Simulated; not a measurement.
# The perfect zigzag graphene nanoribbon (N = 4, H edges), part 2 of 4

Aim: is the zigzag graphene nanoribbon (N = 4, H edges) a metal or a semiconductor?

DFT PBE, plane waves, PAW; relaxation of a wire's period (the session's first sound run).

So far. Step 2 (Relaxing the period): The cell's length comes to 2.463 Å with an absolute moment of 0.75 μB a cell.

## (3) The wire at its relaxed period

This step: DFT PBE, plane waves, PAW; channels and complex bands of a perfect wire.

At the relaxed period the Bloch states of the perfect wire are found at each energy: those that move forward count the open channels, and those that decay describe how a disturbance dies away inside the wire itself. An energy step of 0.035 eV is under the 0.039 eV that the program asks for its thermal average at 300 K.

File input.yaml:

```yaml
crystal:
  lattice:
    - [16.24, 0.0, 0.0]
    - [0.0, 7.0, 0.0]
    - [0.0, 0.0, 2.4629816007]
  atoms:
    - { symbol: H, position: [0.214197928, 0.5, 0.0] }
    - { symbol: C, position: [0.281445845, 0.5, 0.0], spin: 0.05 }
    - { symbol: C, position: [0.45579989, 0.5, 0.0] }
    - { symbol: C, position: [0.544200086, 0.5, 0.0] }
    - { symbol: C, position: [0.718554163, 0.5, 0.0], spin: -0.05 }
    - { symbol: H, position: [0.78580209, 0.5, 0.0] }
    - { symbol: C, position: [0.323388449, 0.5, 0.5] }
    - { symbol: C, position: [0.412357164, 0.5, 0.5] }
    - { symbol: C, position: [0.587642825, 0.5, 0.5] }
    - { symbol: C, position: [0.676611558, 0.5, 0.5] }
magnetization:
  spin_polarized: true
kpoints:
  mp_grid: { grid: [1, 1, 33] }
  band_path: { path: ["Γ", Z], npoints: 50 }
scf:
  occupations: { method: fermi_dirac, width: 0.05 }
hamiltonian:
  xc: pbe
output:
  transmission:
    e_range: [-2, 2]
    de: 0.035
    kmesh: [1, 1]
    reduced_basis: true
    leads: [[0, 0]]
  dos: { e_range: [-5, 4] }
  write_potential: true
  write_density: true
  volumetric_format: npy
  elf: true
```

The run is started by

```bash
$ dft run input.yaml --threads 8 --pin off --max-ram 16384MiB --backend cpu --events-out ev --progress --plain --runs-dir out
```

Numbers of over 12 decimals in the logs are rounded to 6 here.

Output:

```text
[...]
Crystal: 10 atoms, lattice volume = 279.992 Å³
Basis set: ecut = 420 eV, 5449 PW (Γ)
Bands: 28, of which v1, the nominal top of the filled ones, is band 17 counted from 1 (16 counted from 0)
Symmetry: 4 space group operations
[...]
k-points: 17 of 33
[...]
Starting moments: Σ|m| = 0.1 μB on 2 of 10 sites
[...]
SCF iter   1: F=—  HF=-2044.560485 eV  |F-HF|=—  |Δ(HF+E_count)|=         —  Δρ=3.58e-2 (↑3.58e-2 ↓3.58e-2)  dr2=1.44e1  dr2_m=1.33e-3  M=-0.000 μB ∫|m|=0.112 μB  β_m=1.00  ethr=3.10e-3  ⟨swp⟩=6.9  Hψ=5054  notcnv=0  defer=50
[...]
spin=Collinear: LDOS preconditioning applied to the charge; magnetization (m = ρ↑ − ρ↓) channel mixes plain (no charge-response kernel on spin).
SCF iter   2: F=—  HF=-2041.110077 eV  |F-HF|=—  |Δ(HF+E_count)|=    3.45e0  Δρ=2.30e-2 (↑2.30e-2 ↓2.30e-2)  dr2=6.05e0  dr2_m=2.91e-3  M=-0.000 μB ∫|m|=0.213 μB  β_m=1.00  ethr=3.10e-3  ⟨swp⟩=2.9  Hψ=2132  notcnv=0  defer=144
[...]
SCF iter  16: F=-2038.874080 eV  HF=-2038.874080 eV  |F-HF|=6.50e-11  |Δ(HF+E_count)|=  4.02e-10  Δρ=1.18e-7 (↑6.88e-8 ↓1.18e-7)  dr2=8.21e-11  dr2_m=1.23e-11  M=-0.000 μB ∫|m|=0.752 μB  ethr=1.00e-12  ⟨swp⟩=4.0  Hψ=2955  notcnv=0
SCF 1 converged in 16 iterations: F = -2038.874080 eV  dr2 = 8.21e-11
[...]
transmission: 8 of 48 steps passed
transmission: 12 of 48 steps passed
[...]
transmission: 48 of 48 steps passed
WARN: The output density's exchange-correlation potential varies sharply where the density is thin. Do not read a vacuum level from v_tot or v_xc, or from such a field of the output density. On a cell that repeats whose density bears no net charge and no dipole along the vacuum's axis use v_es (v_loc + v_h of the components); under efield.dipole_correction with no amplitude use v_es + v_field, which holds any externa [...]
NSCF: frozen V_eff on 51 k-points
Second SCF, for the conductance: iteration 1, dr2 1.681e-7 eV
Second SCF, for the conductance: iteration 2, dr2 9.890e-9 eV
Second SCF, for the conductance: iteration 3, dr2 4.968e-7 eV
Second SCF, for the conductance: iteration 4, dr2 4.316e-9 eV
Second SCF, for the conductance: iteration 5, dr2 1.142e-8 eV
Second SCF, for the conductance: iteration 6, dr2 3.585e-9 eV
Second SCF, for the conductance: iteration 7, dr2 1.136e-9 eV
transmission: 8 of 48 steps passed
transmission: 12 of 48 steps passed
[...]
transmission: 48 of 48 steps passed
SCF converged after 16 iterations
Magnetization: -0.0000 μB (17.0000 up, 17.0000 down)
Absolute magnetization: 0.7516 μB (∫|ρ↑−ρ↓|, with the PAW one-centre terms)
[...]
Per-site moments (μB) at R_I (Å): [(-0.00199511, 0.450494), (0.051803, 0.450494), (-0.015976, 0.585447), (0.015976, 0.585447), (-0.051803, 0.450494), (0.00199511, 0.450494), (-0.022569, 0.580517), (0.027449, 0.585447), (-0.027449, 0.585447), (0.022569, 0.580517)]
Free energy (F): -2038.874080 eV
[...]
Internal energy: -2038.873338 eV  (E = F + TS)
E sigma→0 (E₀):  -2038.873709 eV
Entropy (-TS):   -0.000742 eV (-0.074 meV/atom)
Fermi energy:    -1.087972 eV
[...]
--- Band table (eV; the first three rows and the last of 34) ---
  k-point 0 ↑: bands = [... 13 lower, -5.4839, -4.5060, -4.4380, -4.2176, 1.6453, 1.7721, 2.2528, 2.3516, ... 7 higher]
  k-point 1 ↑: bands = [... 13 lower, -5.5552, -4.5719, -4.4565, -4.1980, 1.6426, 1.7921, 2.2742, 2.3720, ... 7 higher]
  k-point 2 ↑: bands = [... 13 lower, -5.7601, -4.7625, -4.5137, -4.1394, 1.6329, 1.8521, 2.3382, 2.4329, ... 7 higher]
  k-point 16 ↓: bands = [... 13 lower, -3.6927, -3.3212, -3.2690, -1.4841, -0.7938, 1.0069, 1.1615, 1.6952, ... 7 higher]
--- Transmission ---
  basis      : 1001 plane waves across, 4 finite elements along
  points     : 1, standing for a mesh of 1 x 1
  filling    : by a second SCF (7 iterations) under fermi_dirac of width 0.025852 eV on a mesh of 1 x 1 x 71, whose Fermi level is -1.079831 eV
  energies   : 115 from -2.000000 to 1.990000 eV about the Fermi level, 0.035000 eV apart; the leads are filled to 0.000000 eV, and channels, transmission and decay are at -0.005000 eV
  crystal 0  : H2C8, at the sites [0, 0], period 2.4630 Å: whole cells are its period
    offset         : up to 0.0000 Å between an atom of the period and one for which it stands
    filled         : 0.8 meV over the level at which it is neutral
    channels       : 0.000000e0 up, 0.000000e0 down
    conductance    : 8.9605e9 S/m² at 300 K; may be off by some 1.3 % by where its bands' edges are placed, 2.1 % from the distance to neutral
    slowest decay  : 0.0700 /Å at (0.0000, 0.0000)
```

Run time: 7.6 min. Hardware: 8 threads of Arm Neoverse V2, shared host; peak memory 2.4 GiB.

The column dr2 measures how far the density is from self-consistency, as an energy; F and HF (Harris–Foulkes) agree once it is small.

This step gave:

```yaml
channels_at_the_energy_nearest_the_fermi_level_spin_up: 0
channels_at_the_energy_nearest_the_fermi_level_spin_down: 0
conductance_of_the_lead_as_this_run_defines_it: 1.31e-4 G₀
slowest_decay_in_the_lead_at_the_energy_nearest_the_fermi_level: 0.07 Å⁻¹
band_gap: 0.535 eV
```

The open channels of the lead by energy, zero at the Fermi level:

| energy (eV) | spin up | spin down |
| --- | --- | --- |
| -2.000 | 3 | 3 |
| -1.510 | 1 | 1 |
| -0.985 | 1 | 1 |
| -0.495 | 1 | 1 |
| -0.005 | 0 | 0 |
| 0.485 | 1 | 1 |
| 1.010 | 1 | 1 |
| 1.500 | 1 | 1 |

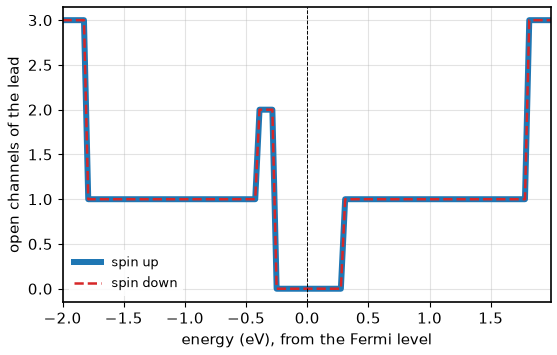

Open channels of the lead against energy.

Spin up; the slowest values at each energy, most degenerate partners merged, listed up to 1.5 1/Å. Im kz of the slowest decaying states against energy, zero at the Fermi level:

| energy (eV) | decay 1 (Å⁻¹) | decay 2 (Å⁻¹) | decay 3 (Å⁻¹) | decay 4 (Å⁻¹) |
| --- | --- | --- | --- | --- |
| -2.0000 | 0.0964 | 0.326 | 0.401 | 0.437 |
| -1.7550 | 0.0481 | 0.133 | 0.347 | 0.412 |
| -1.5100 | 0.105 | 0.152 | 0.365 | 0.423 |
| -1.2650 | 0.129 | 0.161 | 0.382 | 0.432 |
| -0.9850 | 0.140 | 0.160 | 0.398 | 0.441 |
| -0.7400 | 0.137 | 0.147 | 0.411 | 0.449 |
| -0.4950 | 0.102 | 0.119 | 0.422 | 0.455 |
| -0.2500 | 0.0135 | 0.129 | 0.431 | 0.461 |
| -0.0050 | 0.0701 | 0.133 | 0.440 | 0.465 |
| 0.2400 | 0.0492 | 0.0940 | 0.447 | 0.469 |
| 0.4850 | 0.114 | 0.137 | 0.453 | 0.472 |
| 0.7650 | 0.132 | 0.155 | 0.459 | 0.474 |
| 1.0100 | 0.132 | 0.156 | 0.463 | 0.475 |
| 1.2550 | 0.121 | 0.148 | 0.466 | 0.474 |
| 1.5000 | 0.0973 | 0.132 | 0.468 | 0.473 |
| 1.7450 | 0.0456 | 0.104 | 0.469 | 0.470 |

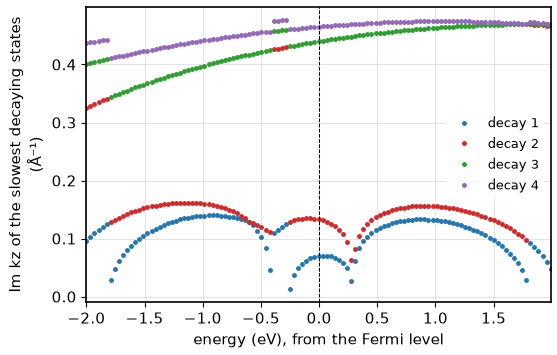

Im kz of the slowest decaying states, plotted against energy.

Spin down; the slowest values at each energy, most degenerate partners merged, listed up to 1.5 1/Å. Im kz of the slowest decaying states against energy, zero at the Fermi level:

| energy (eV) | decay 1 (Å⁻¹) | decay 2 (Å⁻¹) | decay 3 (Å⁻¹) | decay 4 (Å⁻¹) |
| --- | --- | --- | --- | --- |
| -2.000 | 0.0964 | 0.326 | 0.401 | 0.437 |
| -1.510 | 0.105 | 0.152 | 0.365 | 0.423 |
| -0.985 | 0.140 | 0.160 | 0.398 | 0.441 |
| -0.495 | 0.102 | 0.119 | 0.422 | 0.455 |
| -0.005 | 0.0701 | 0.133 | 0.440 | 0.465 |
| 0.485 | 0.114 | 0.137 | 0.453 | 0.472 |
| 1.010 | 0.132 | 0.156 | 0.463 | 0.475 |
| 1.500 | 0.0973 | 0.132 | 0.468 | 0.473 |

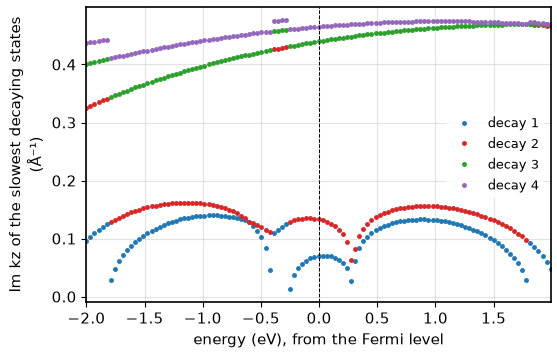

Im kz of the slowest decaying states against energy.

The electronic bands at the labelled points (eV, zero at the Fermi level):

| point | up 16 | up 17 | up 18 | up 19 | down 16 | down 17 | down 18 | down 19 |
| --- | --- | --- | --- | --- | --- | --- | --- | --- |
| Γ | -3.35 | -3.13 | 2.73 | 2.86 | -3.35 | -3.13 | 2.73 | 2.86 |
| Z | -2.20 | -0.40 | 0.30 | 2.06 | -2.20 | -0.40 | 0.30 | 2.06 |

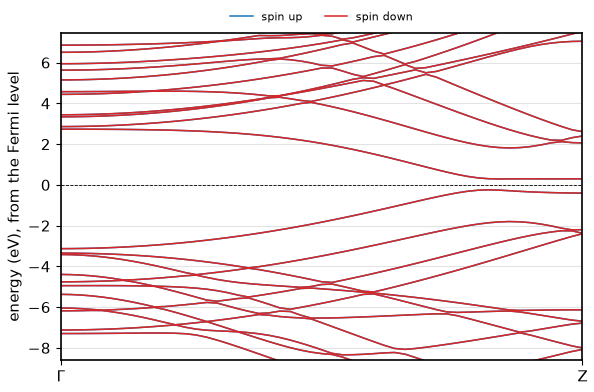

Electronic bands along the path; the two colours are the two spins.

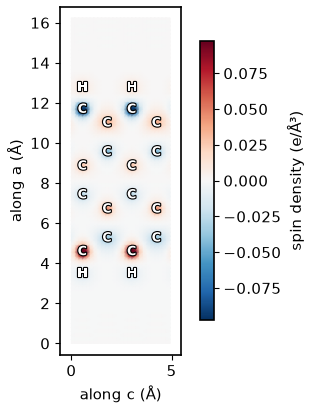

Spin density in the ca plane at fractional y = 0.500, with atoms of H and C within 0.2 Å of it. The map starts off the cell's origin, so that atoms lie inside it.

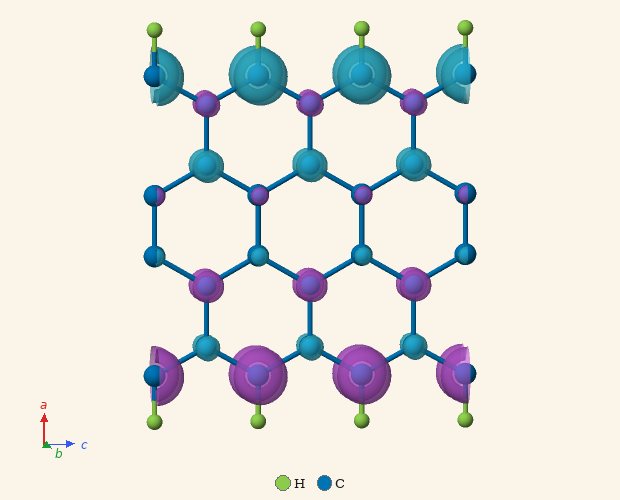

Surfaces of spin density = ±0.032 e/Å³, which hold about 50 % of the integral of its size. The two colours are the two signs. 1×1×3 cells are drawn.

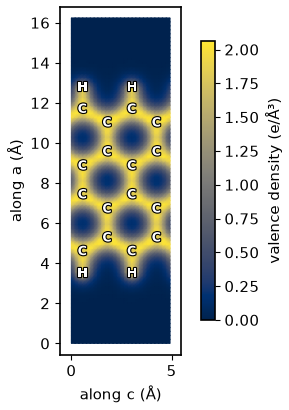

Valence density in the ca plane at fractional y = 0.500, with atoms of H and C within 0.2 Å of it. It is the smooth field of the valence electrons, not physical close to the nuclei. The map starts off the cell's origin, so that atoms lie inside it.

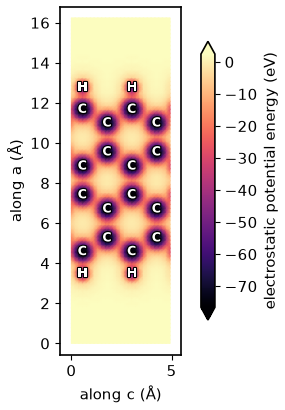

Electrostatic potential energy in the ca plane at fractional y = 0.500, with atoms of H and C within 0.2 Å of it. With pseudopotentials it is smooth inside the atoms' cores, unlike the true potential. The map starts off the cell's origin, so that atoms lie inside it.

By hand: the program gives 8.9605 × 10^9 S/m² over the cell's cross-section of 113.68 Å² = 1.137 × 10^-18 m², so one cell conducts 1.019 × 10^-8 S. Divided by G0 = 2e²/h = 7.748 × 10^-5 S this is 1.3e-4 G0, a resistance of 98171 kΩ.

At the computed energy nearest the Fermi level there are 0 spin-up and 0 spin-down channels, and the thermal average gives 1.3e-4 G₀; the gap is 0.54 eV.

## (4) Another level of theory, level LDA, cutoff 420 eV

This step: DFT LDA, plane waves, PAW; bands of a perfect wire at the PBE geometry.

The atoms stay at the PBE geometry and the functional changes. At fixed atoms LDA and the gradient-corrected functionals usually give like bands; this run checks that. Against the first PBE run of this kind, the mesh along the wire has 25 points against 33.

input.yaml, as its differences from that of step 3:

```diff
@@ -19,3 +19,3 @@
 kpoints:
-  mp_grid: { grid: [1, 1, 33] }
+  mp_grid: { grid: [1, 1, 25] }
   band_path: { path: ["Γ", Z], npoints: 50 }
@@ -24,14 +24,2 @@
 hamiltonian:
-  xc: pbe
-output:
-  transmission:
-    e_range: [-2, 2]
-    de: 0.035
-    kmesh: [1, 1]
-    reduced_basis: true
-    leads: [[0, 0]]
-  dos: { e_range: [-5, 4] }
-  write_potential: true
-  write_density: true
-  volumetric_format: npy
-  elf: true
+  xc: lda
```

Output:

```text
[...]
Crystal: 10 atoms, lattice volume = 279.992 Å³
Basis set: ecut = 420 eV, 5449 PW (Γ)
Bands: 28, of which v1, the nominal top of the filled ones, is band 17 counted from 1 (16 counted from 0)
Symmetry: 4 space group operations
[...]
k-points: 13 of 25
[...]
Starting moments: Σ|m| = 0.1 μB on 2 of 10 sites
[...]
SCF iter   1: F=—  HF=-1980.213123 eV  |F-HF|=—  |Δ(HF+E_count)|=         —  Δρ=3.63e-2 (↑3.63e-2 ↓3.63e-2)  dr2=1.48e1  dr2_m=1.17e-3  M=-0.000 μB ∫|m|=0.103 μB  β_m=1.00  ethr=3.10e-3  ⟨swp⟩=7.0  Hψ=3996  notcnv=0  defer=36
[...]
SCF iter  17: F=-1974.089778 eV  HF=-1974.089778 eV  |F-HF|=7.96e-12  |Δ(HF+E_count)|=  5.31e-10  Δρ=9.33e-8 (↑8.98e-8 ↓9.33e-8)  dr2=2.05e-12  dr2_m=2.09e-11  M=0.000 μB ∫|m|=0.545 μB  ethr=4.50e-12  ⟨swp⟩=1.0  Hψ=1833  notcnv=0
SCF 1 converged in 17 iterations: F = -1974.089778 eV  dr2 = 2.05e-12
[...]
SCF converged after 17 iterations
Magnetization: 0.0000 μB (17.0000 up, 17.0000 down)
Absolute magnetization: 0.5447 μB (∫|ρ↑−ρ↓|, with the PAW one-centre terms)
[...]
Per-site moments (μB) at R_I (Å): [(-0.00105864, 0.450494), (0.042082, 0.450494), (-0.00860464, 0.585447), (0.00860465, 0.585447), (-0.042082, 0.450494), (0.00105864, 0.450494), (-0.012511, 0.580517), (0.017814, 0.585447), (-0.017814, 0.585447), (0.012511, 0.580517)]
Free energy (F): -1974.089778 eV
[...]
Internal energy: -1974.084784 eV  (E = F + TS)
E sigma→0 (E₀):  -1974.087281 eV
Entropy (-TS):   -0.004994 eV (-0.499 meV/atom)
Fermi energy:    -1.359770 eV
[...]
--- Band table (eV; the first three rows and the last of 26) ---
  k-point 0 ↑: bands = [... 13 lower, -5.7083, -4.7372, -4.6334, -4.4685, 1.3401, 1.7581, 2.1811, 2.3077, ... 7 higher]
  k-point 1 ↑: bands = [... 13 lower, -5.8290, -4.8491, -4.6664, -4.4345, 1.3363, 1.7929, 2.2175, 2.3428, ... 7 higher]
  k-point 2 ↑: bands = [... 13 lower, -5.9686, -5.1631, -4.7693, -4.3326, 1.3197, 1.8966, 2.3267, 2.4471, ... 7 higher]
  k-point 12 ↓: bands = [... 13 lower, -4.0220, -3.5899, -3.4670, -1.5963, -1.1986, 0.7468, 0.8224, 1.5025, ... 7 higher]
```

Wall time 11 s (8 threads); peak memory 0.85 GiB.

Numbers from this step:

* energy at zero smearing: -1974.0873 eV
* absolute moment: 0.5447 μB
* band gap: 0.288 eV

Electronic bands along the path, in eV, zero at the Fermi level:

| point | up 16 | up 17 | up 18 | up 19 | down 16 | down 17 | down 18 | down 19 |
| --- | --- | --- | --- | --- | --- | --- | --- | --- |
| Γ | -3.27 | -3.11 | 2.70 | 3.12 | -3.27 | -3.11 | 2.70 | 3.12 |
| Z | -2.18 | -0.25 | 0.16 | 2.04 | -2.18 | -0.25 | 0.16 | 2.04 |

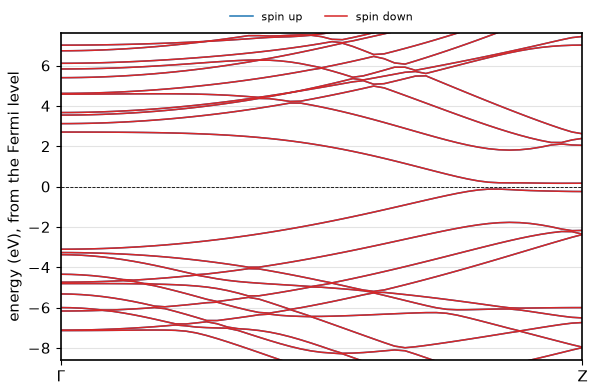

Electronic bands along the path; the two colours are the two spins.

The gap is 0.288 eV, against 0.535 eV under PBE at the relaxed period, with an absolute moment of 0.54 μB a cell.

## (5) Another level of theory, level PBEsol, cutoff 420 eV

This step: DFT PBEsol, plane waves, PAW; bands of a perfect wire at the PBE geometry.

The atoms stay at the PBE geometry and the functional changes. At fixed atoms LDA and the gradient-corrected functionals usually give like bands; this run checks that. Against the first PBE run of this kind, the mesh along the wire has 25 points against 33.

input.yaml, as its differences from that of step 4:

```diff
@@ -24,2 +24,2 @@
 hamiltonian:
-  xc: lda
+  xc: pbesol
```

Output:

```text
[...]
Crystal: 10 atoms, lattice volume = 279.992 Å³
Basis set: ecut = 420 eV, 5449 PW (Γ)
Bands: 28, of which v1, the nominal top of the filled ones, is band 17 counted from 1 (16 counted from 0)
Symmetry: 4 space group operations
[...]
k-points: 13 of 25
[...]
Starting moments: Σ|m| = 0.1 μB on 2 of 10 sites
[...]
k-point 0 ↑: bands = [... 13 lower, -5.4921, -4.5103, -4.4280, -4.2690, 1.5842, 1.8360, 2.3404, 2.4413, ... 7 higher]
  k-point 1 ↑: bands = [... 13 lower, -5.6156, -4.6247, -4.4609, -4.2349, 1.5798, 1.8708, 2.3778, 2.4768, ... 7 higher]
  k-point 2 ↑: bands = [... 13 lower, -5.7725, -4.9453, -4.5639, -4.1328, 1.5616, 1.9749, 2.4898, 2.5824, ... 7 higher]
  k-point 12 ↓: bands = [... 13 lower, -3.8205, -3.3912, -3.2648, -1.4852, -0.8925, 0.9726, 1.0466, 1.7285, ... 7 higher]
[key lines of the parts left out:]
SCF converged after 15 iterations
Magnetization: 0.0000 μB (17.0000 up, 17.0000 down)
Free energy (F): -2004.228001 eV
Fermi energy:    -1.139161 eV
```

Wall time 11 s (8 threads); peak memory 0.86 GiB.

The gap is 0.454 eV, against 0.535 eV under PBE at the relaxed period, with an absolute moment of 0.69 μB a cell.

## (6) Levels at the same atoms, level r2SCAN, cutoff 500 eV

This step: DFT r2SCAN, plane waves, PAW; bands of a perfect wire at the PBE geometry.

The atoms stay at the PBE geometry and the functional changes. r2SCAN also reads the kinetic-energy density; it often gives larger moments and wider gaps than PBE, at a higher cost. Against the first PBE run of this kind, the cutoff is 500 eV against 420 and the mesh along the wire has 25 points against 33.

input.yaml, as its differences from that of step 5:

```diff
@@ -24,2 +24,2 @@
 hamiltonian:
-  xc: pbesol
+  xc: r2scan
```

Output:

```text
[...]
Crystal: 10 atoms, lattice volume = 279.992 Å³
Basis set: ecut = 500 eV, 7151 PW (Γ), exchange–correlation on 480×216×72 points (64 copies of the dense FFT grid, shifted against one another)
Bands: 28, of which v1, the nominal top of the filled ones, is band 17 counted from 1 (16 counted from 0)
Symmetry: 4 space group operations
[...]
k-points: 13 of 25
[...]
k-point 0 ↑: bands = [... 13 lower, -5.7927, -4.7527, -4.6777, -4.4224, 1.8894, 2.2912, 2.7262, 2.9249, ... 7 higher]
  k-point 1 ↑: bands = [... 13 lower, -5.9236, -4.8743, -4.7118, -4.3865, 1.8834, 2.3276, 2.7638, 2.9620, ... 7 higher]
  k-point 2 ↑: bands = [... 13 lower, -6.0052, -5.2149, -4.8192, -4.2792, 1.8610, 2.4363, 2.8766, 3.0726, ... 7 higher]
  k-point 12 ↓: bands = [... 13 lower, -3.9347, -3.4921, -3.3514, -1.8730, -0.3772, 1.2108, 1.2743, 1.9990, ... 7 higher]
[key lines of the parts left out:]
SCF converged after 18 iterations
Magnetization: -0.0000 μB (17.0000 up, 17.0000 down)
Free energy (F): -2044.678748 eV
Fermi energy:    -1.043589 eV
```

The job ended after 25 s (8 threads; peak memory 1.4 GiB).

The gap is 1.21 eV, against 0.535 eV under PBE at the relaxed period, with an absolute moment of 1.32 μB a cell.

(Continued in part 3 of 4.)

[Logs are printed without paths, hosts, clocks, repeated set-up lines and the standing remarks that a program may print on its own settings, such as how far it seeks lower states.]

[Hosts, paths, dates, database ids (printed as entryN), source tags and the programs' standing remarks are cut or masked in the printed files.]
